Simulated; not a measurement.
# Geometry relaxation, with input and output: CH$_{6}$Al

- system: CH$_{6}$Al, multiplicity 2
- method: UKS PBE-D4/def2-SVP

The input holds or restrains some coordinates. It belongs to a series of runs on one base structure; here: pulled along the bonds that form and break, towards end A. Figures and captions count atoms from 1; the log counts them from 0 in places.

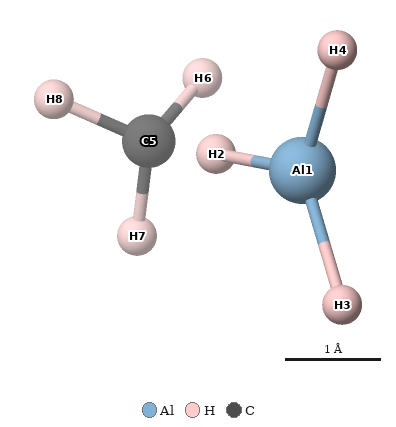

**Figure 1.** The input geometry (ball-and-stick view, seen at a tilt; atoms are numbered from 1 in the order of the input). Sticks mark near contacts. Bond lengths as drawn: Al–H 1.56 to 1.81 Å and C–H 1.11 Å.

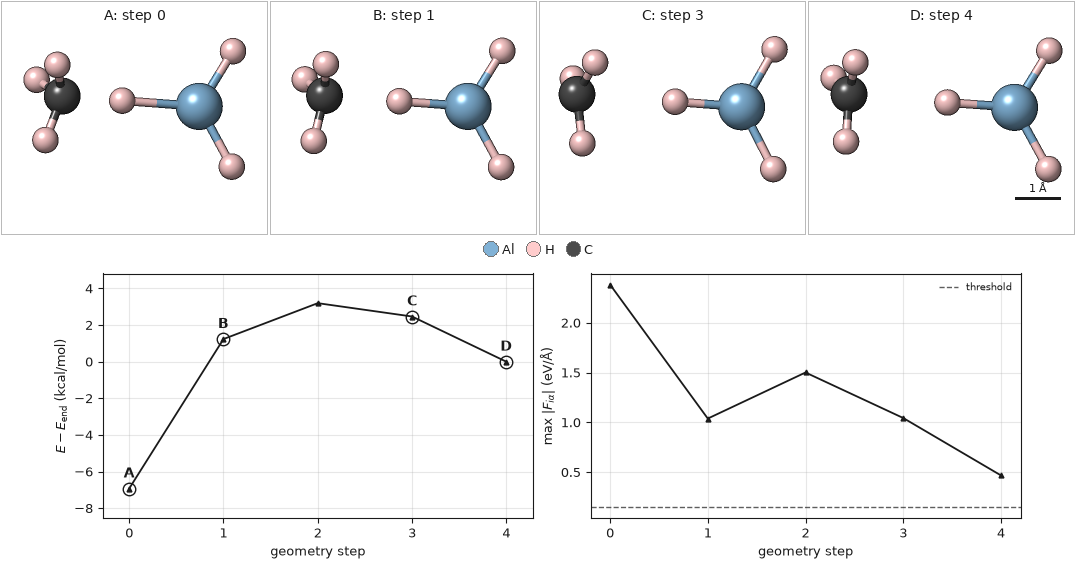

**Figure 2.** Frames of the restrained relaxation (ball-and-stick view, seen at a tilt) above the curves, on which the letters mark them (the first geometry is step 0 here and step 1 in the log).

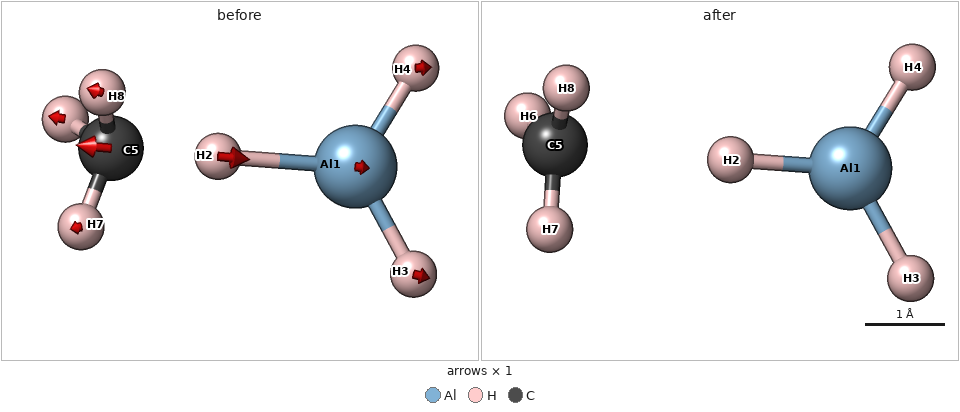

**Figure 3.** Before (left) and after (right) the restrained relaxation, at one scale (ball-and-stick view, seen at a tilt). The red arrows give the displacements, at true length. The atom that moves furthest after the best rigid fit is C5 (0.47 Å). By element the largest moves are C 0.47 Å, H 0.43 Å, Al 0.20 Å. Among the contacts that change: Al1–H2 1.810 → 1.576 Å, Al1–H3 1.560 → 1.603 Å, C5–H6 1.110 → 1.104 Å. Among the angles that change: H7–C5–H8 109.4° → 119.6°, H6–C5–H7 109.4° → 119.5°. The energy rises by 6.93 kcal/mol in 4 geometry steps. The largest force component goes from 2.4 to 0.47 eV/Å. (Atoms are counted from 1 in the order of the input.)

These pictures come from the run below.

Input:
```yaml
crystal:
  periodic: [false, false, false]
  atoms:
    - { symbol: Al, position_ang: [0.0, 0.0, 0.0] }
    - { symbol: H, position_ang: [0.0, 0.0, 1.81] }
    - { symbol: H, position_ang: [1.351, 0.0, -0.78] }
    - { symbol: H, position_ang: [-1.351, 0.0, -0.78] }
    - { symbol: C, position_ang: [0.0, 0.0, 3.22] }
    - { symbol: H, position_ang: [-0.5653, -0.8805, 3.5905] }
    - { symbol: H, position_ang: [1.0452, -0.0494, 3.5905] }
    - { symbol: H, position_ang: [-0.4798, 0.9298, 3.5905] }
magnetization:
  spin_polarized: true
  initial_magnetization: 1
basis:
  gaussian: { orbitals: def2-SVP }
hamiltonian:
  xc: pbe
  dispersion: d4
relax:
  f_tol: 0.15
  max_steps: 25
  restrain:
    - { distance: [1, 4], at: 2.31, k: 30.0 }
    - { distance: [0, 1], at: 1.56, k: 30.0 }
```

Run as:
```bash
dft run input.yaml --threads 1 --pin off --max-ram 2048MiB --backend cpu --events-out ev --progress --plain --runs-dir out
```

The program's output:
```
The last accepted step is kept in [file] (removed where the run ends without a failure and the disk answers)
Engine: dft, aarch64-unknown-linux-gnu
Functional definition: PBE
  parameter kappa = 0.804
  parameter beta = 0.06672455060314922
  exchange = pbe_x(kappa = kappa, mu = beta*pi^2/3)
  correlation = pbe_c(beta = beta)
699 factors; their error is unknown
mean field evaluation 1: about -7713.1799 eV, gradient 3.5e1 eV
mean field evaluation 2: about -7694.5713 eV, gradient 5.7e1 eV
mean field evaluation 4: about -7720.1301 eV, gradient 2.9e0 eV
mean field evaluation 8: about -7720.2182 eV, gradient 3.9e-2 eV
mean field evaluation 16: about -7720.1891 eV, gradient 3.1e-5 eV
mean field -7720.18913842 eV, -283.7117179048 hartree, gradient 3.1e-5 eV, S^2 0.752787; 3 other end points of the search recorded, 0 dependent functions left out
the calculation of the forces begins
reference -7720.18917908 eV, -283.7117193990 hartree; 13, 12 occupied and 49, 50 virtual orbitals, 699 factors
relax step   1: F+E_penalty+E_count = -7720.27035668 eV  Δ(F+E_penalty+E_count) = +0.000e0 eV  max|allowed force component| = 2.384e0 eV/Å  E_restraint = 13.08750000 eV  max|allowed force component, restraints' pulls added| = 3.212e1 eV/Å  Δτ_max = 0.0000 Å  (56 SCF iters, accepted)
  distance H 1 - C 4 = 1.4100 Å
  distance Al 0 - H 1 = 1.8100 Å
these checks for a lower state are left out or cut short: starts, cluster_reference, orbital_swaps, neighbouring_geometries, increment
699 factors; their error is unknown
mean field evaluation 32: about -7719.8361 eV, gradient 2.0e-4 eV
mean field -7719.83605895 eV, -283.6987424737 hartree, gradient 2.5e-5 eV, S^2 0.753808; 0 other end points of the search recorded, 0 dependent functions left out
the calculation of the forces begins
reference -7719.83609918 eV, -283.6987439521 hartree; 13, 12 occupied and 49, 50 virtual orbitals, 699 factors
relax step   2: F+E_penalty+E_count = -7719.91643171 eV  Δ(F+E_penalty+E_count) = +3.539e-1 eV  max|allowed force component| = 1.039e0 eV/Å  E_restraint = 4.57053563 eV  max|allowed force component, restraints' pulls added| = 1.701e1 eV/Å  Δτ_max = 0.1934 Å  (31 SCF iters, accepted)
  distance H 1 - C 4 = 1.7605 Å
  distance Al 0 - H 1 = 1.6120 Å
these checks for a lower state are left out or cut short: starts, cluster_reference, orbital_swaps, neighbouring_geometries, increment
699 factors; their error is unknown
mean field -7719.75357314 eV, -283.6957111761 hartree, gradient 1.6e-5 eV, S^2 0.753527; 0 other end points of the search recorded, 0 dependent functions left out
the calculation of the forces begins
reference -7719.75361351 eV, -283.6957126595 hartree; 13, 12 occupied and 49, 50 virtual orbitals, 699 factors
relax step   3: F+E_penalty+E_count = -7719.83141350 eV  Δ(F+E_penalty+E_count) = +8.502e-2 eV  max|allowed force component| = 1.501e0 eV/Å  E_restraint = 0.66650674 eV  max|allowed force component, restraints' pulls added| = 6.269e0 eV/Å  Δτ_max = 0.1949 Å  (31 SCF iters, accepted)
  distance H 1 - C 4 = 2.1058 Å
  distance Al 0 - H 1 = 1.5078 Å
these checks for a lower state are left out or cut short: starts, cluster_reference, orbital_swaps, neighbouring_geometries, increment
699 factors; their error is unknown
mean field -7719.78834051 eV, -283.6969888533 hartree, gradient 2.5e-5 eV, S^2 0.753681; 0 other end points of the search recorded, 0 dependent functions left out
the calculation of the forces begins
reference -7719.78838068 eV, -283.6969903295 hartree; 13, 12 occupied and 49, 50 virtual orbitals, 699 factors
relax step   4: F+E_penalty+E_count = -7719.86300074 eV  Δ(F+E_penalty+E_count) = -3.159e-2 eV  max|allowed force component| = 1.044e0 eV/Å  E_restraint = 0.00023748 eV  max|allowed force component, restraints' pulls added| = 1.044e0 eV/Å  Δτ_max = 0.1936 Å  (27 SCF iters, accepted)
  distance H 1 - C 4 = 2.3065 Å
  distance Al 0 - H 1 = 1.5618 Å
these checks for a lower state are left out or cut short: starts, cluster_reference, orbital_swaps, neighbouring_geometries, increment
699 factors; their error is unknown
mean field -7719.89823475 eV, -283.7010273920 hartree, gradient 1.3e-5 eV, S^2 0.753532; 0 other end points of the search recorded, 0 dependent functions left out
the calculation of the forces begins
reference -7719.89827591 eV, -283.7010289046 hartree; 13, 12 occupied and 49, 50 virtual orbitals, 699 factors
relax step   5: F+E_penalty+E_count = -7719.97003588 eV  Δ(F+E_penalty+E_count) = -1.070e-1 eV  max|allowed force component| = 4.681e-1 eV/Å  E_restraint = 0.00407811 eV  max|allowed force component, restraints' pulls added| = 1.403e-1 eV/Å  Δτ_max = 0.2000 Å  (28 SCF iters, accepted)
  distance H 1 - C 4 = 2.3137 Å
  distance Al 0 - H 1 = 1.5761 Å
699 factors; their error is unknown
mean field evaluation 64: about -7719.9248 eV, gradient 2.7e-1 eV
mean field -7719.89823475 eV, -283.7010273920 hartree, gradient 1.4e-5 eV, S^2 0.753532; 1 other end points of the search recorded, 0 dependent functions left out
the calculation of the forces begins
reference -7719.89827591 eV, -283.7010289046 hartree; 13, 12 occupied and 49, 50 virtual orbitals, 699 factors
Total energy: -7719.97007704 eV, -283.7036675477 hartree
Atom 0 at     0.006732    -0.000464    -0.195282 Å, force    -0.001833    -0.000483    -0.468141 eV/Å
Atom 1 at     0.011421    -0.001962     1.380786 Å, force    -0.006262     0.000127     0.414520 eV/Å
Atom 2 at     1.390159     0.000150    -1.005093 Å, force     0.004600     0.000318    -0.019810 eV/Å
Atom 3 at    -1.380771     0.000158    -0.998386 Å, force    -0.002283     0.000333    -0.016133 eV/Å
Atom 4 at    -0.007039     0.001195     3.694376 Å, force    -0.141152    -0.059737     0.242787 eV/Å
Atom 5 at    -0.600325    -0.922238     3.812683 Å, force     0.109768     0.135686    -0.065265 eV/Å
Atom 6 at     1.089926    -0.051085     3.738850 Å, force    -0.026762     0.002763    -0.030328 eV/Å
Atom 7 at    -0.510004     0.974147     3.813567 Å, force     0.063924    -0.079008    -0.057630 eV/Å
Dipole moment:     0.001515    -0.000059     0.056998 e Å
```

Trajectory as extended XYZ (Å, eV, eV/Å), 5 frames, from step=1 to step=5:
```
8
Properties=species:S:1:pos:R:3:forces:R:3 step=1 energy=-7720.27036
Al    0.0000    0.0000    0.0000    0.0004  -0.0002  -0.0265
H     0.0000    0.0000    1.8100    0.0003  -0.0001   2.3836
H     1.3510    0.0000   -0.7800    0.6284   0.0001  -0.4557
H    -1.3510    0.0000   -0.7800   -0.6287   0.0001  -0.4550
C     0.0000    0.0000    3.2200    0.0171  -0.0038  -0.6059
H    -0.5653   -0.8805    3.5905   -0.0166  -0.0115  -0.2788
H     1.0452   -0.0494    3.5905    0.0145   0.0003  -0.2842
H    -0.4798    0.9298    3.5905   -0.0154   0.0150  -0.2776
8
Properties=species:S:1:pos:R:3:forces:R:3 step=2 energy=-7719.91643
Al    0.0000    0.0000    0.0046    0.0002   0.0000  -0.4099
H     0.0000    0.0000    1.6166    0.0007  -0.0001   1.0389
H     1.3599    0.0000   -0.7868    0.3964   0.0000  -0.2668
H    -1.3599    0.0000   -0.7868   -0.3963   0.0000  -0.2665
C     0.0001    0.0000    3.3771    0.0070  -0.0017  -0.0906
H    -0.5764   -0.8975    3.6057   -0.2176  -0.3263  -0.0009
H     1.0655   -0.0503    3.6056    0.3949  -0.0179  -0.0040
H    -0.4892    0.9478    3.6057   -0.1853   0.3461  -0.0003
8
Properties=species:S:1:pos:R:3:forces:R:3 step=3 energy=-7719.83141
Al    0.0000    0.0000   -0.0416    0.0003   0.0000  -1.0550
H     0.0000    0.0000    1.4662    0.0004  -0.0001   1.5014
H     1.3711    0.0000   -0.7953    0.4361   0.0000  -0.3593
H    -1.3711    0.0000   -0.7953   -0.4358   0.0000  -0.3593
C     0.0002   -0.0001    3.5720    0.0049  -0.0008   0.1427
H    -0.5883   -0.9158    3.6119   -0.1645  -0.2473   0.0440
H     1.0875   -0.0514    3.6118    0.2985  -0.0136   0.0412
H    -0.4993    0.9671    3.6119   -0.1399   0.2618   0.0443
8
Properties=species:S:1:pos:R:3:forces:R:3 step=4 energy=-7719.86300
Al    0.0001    0.0000   -0.1027    0.0001   0.0000  -0.4058
H     0.0000    0.0000    1.4591    0.0003  -0.0001   0.4955
H     1.4012    0.0000   -0.8622    0.0526   0.0000  -0.1490
H    -1.4011    0.0000   -0.8622   -0.0521   0.0000  -0.1491
C     0.0003   -0.0001    3.7656    0.0063  -0.0016  -0.5878
H    -0.6075   -0.9451    3.6150    0.5615   0.8770   0.2657
H     1.1226   -0.0530    3.6139   -1.0445   0.0495   0.2648
H    -0.5156    0.9980    3.6151    0.4758  -0.9248   0.2657
8
Properties=species:S:1:pos:R:3:forces:R:3 step=5 energy=-7719.97004
Al    0.0067   -0.0005   -0.1953   -0.0018  -0.0005  -0.4681
H     0.0114   -0.0020    1.3808   -0.0063   0.0001   0.4145
H     1.3902    0.0001   -1.0051    0.0046   0.0003  -0.0198
H    -1.3808    0.0002   -0.9984   -0.0023   0.0003  -0.0161
C    -0.0070    0.0012    3.6944   -0.1412  -0.0597   0.2428
H    -0.6003   -0.9222    3.8127    0.1098   0.1357  -0.0653
H     1.0899   -0.0511    3.7388   -0.0268   0.0028  -0.0303
H    -0.5100    0.9741    3.8136    0.0639  -0.0790  -0.0576
```

Summary:

| quantity | value |
| --- | --- |
| outcome | converged under the restraints of the input |
| total energy | −7719.9701 eV |
| mean-field energy | −7719.8983 eV |
| ⟨S²⟩ | 0.754 |
| largest force (length of the vector) at the end, held atoms and coordinates included | 0.468 eV/Å |
| hardware | 1 thread of Arm Neoverse V2, 24 GiB of memory available, shared host |
| wall time | 11 s |
| peak memory | 0.12 GiB |
